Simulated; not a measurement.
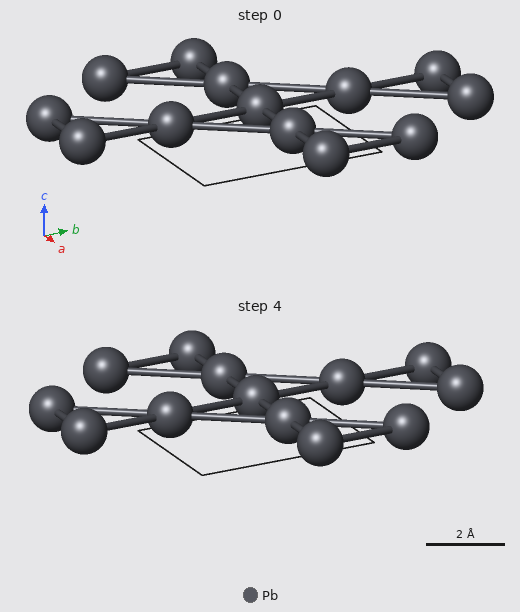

The structure of a free-standing layer of Pb (a generated structure, set up in P6/mmm) before (top) and after (bottom) a relaxation, at one scale.

The picture is a ball-and-stick view of the cell of the calculation, outlined in the plane, without the vacuum, seen slightly off an axis.

Method: DFT PBE, scalar-relativistic, plane waves, PAW. Set-up: plane-wave cutoff 420 eV; k-point mesh 12 × 12 × 1; occupations gaussian; smearing width 0.1 eV; no spin polarisation; cell and atoms relaxed; force threshold 0.01 eV/Å; at most 80 steps.

Question: Describe what moved and what it gained.

Answer: The atoms keep their places relative to the cell and the layer's centre (all moves are under 0.005 Å). In the plane the drawn cell goes a 6.469 → 6.266 Å (−3.1 %), b 6.469 → 6.266 Å (−3.1 %). Near-neighbour distances that change, for instance: Pb–Pb 3.234 → 3.133 Å. The energy falls by 25.4 meV per atom in 3 accepted moves (4 points after the start). All forces vanish by symmetry, so only the cell relaxes. The SCF was repeated once at an unchanged geometry on a basis and grid sized afresh for the cell, which shifted the energy by 0.2 meV per atom at most. The run took 7.2 min on 1 thread of Intel(R) Xeon(R) Processor @ 2.50GHz (Skylake/Cascade Lake) (shared host), peak memory 0.98 GiB.
